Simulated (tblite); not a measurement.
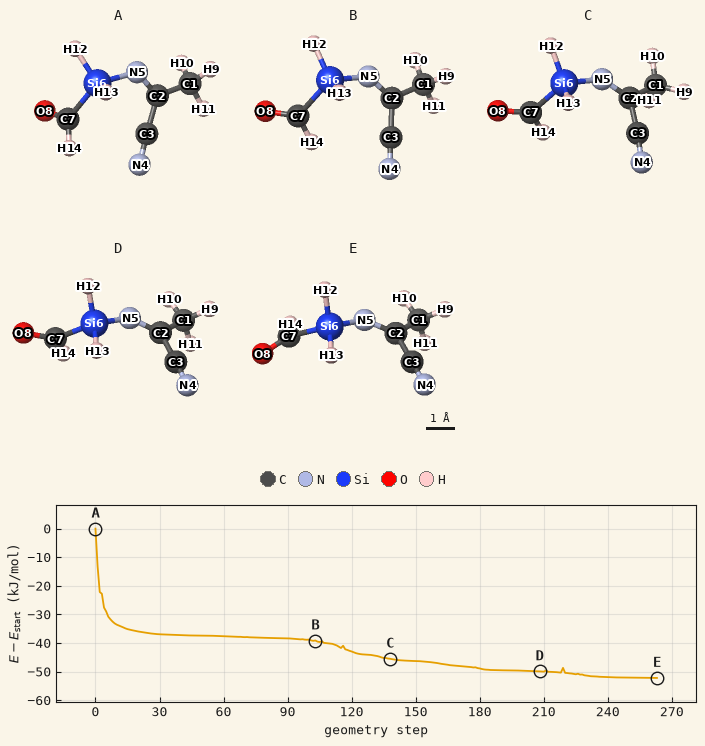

Frames of a relaxation of C4H6N2OSi, marked on the history of the run. A ball-and-stick model, seen at a tilt.

The calculation used tblite, GFN2-xTB geometry optimisation, gas phase. 

**Describe the path.**

The atom that moves furthest after the best rigid fit is H14 (2.77 Å). Largest moves by element: H 2.77 Å, N 2.41 Å, C 1.44 Å, O 1.03 Å, Si 0.39 Å. Among the contacts that change: Si6–C7 1.833 → 1.923 Å, N5–Si6 1.762 → 1.708 Å, C1–H11 1.130 → 1.090 Å, C7–O8 1.237 → 1.202 Å. Among the angles between lasting bonds that change: N5–Si6–C7 115.4° → 100.9°, C2–N5–Si6 125.0° → 138.1°, H12–Si6–H13 104.2° → 113.9°. Among other motions, groups turn about Si6–C7 by about 125°, N5–Si6 by about 80°, C1–C2 by about 60°. After 263 geometry steps the energy has fallen by 52.2 kJ/mol. Cost: 1.3 s on 1 thread of Intel(R) Xeon(R) 6975P-C, with other jobs on the host. From step 0 to 103: H14 moves most (0.81 Å), energy −39.1 kJ/mol. From step 103 to 138: N4 moves most (1.05 Å), energy −6.38 kJ/mol. From step 138 to 208: N and H atoms move most (0.77 Å), energy −4.41 kJ/mol. From step 208 to 263: H14 moves most (1.03 Å), energy −2.29 kJ/mol.
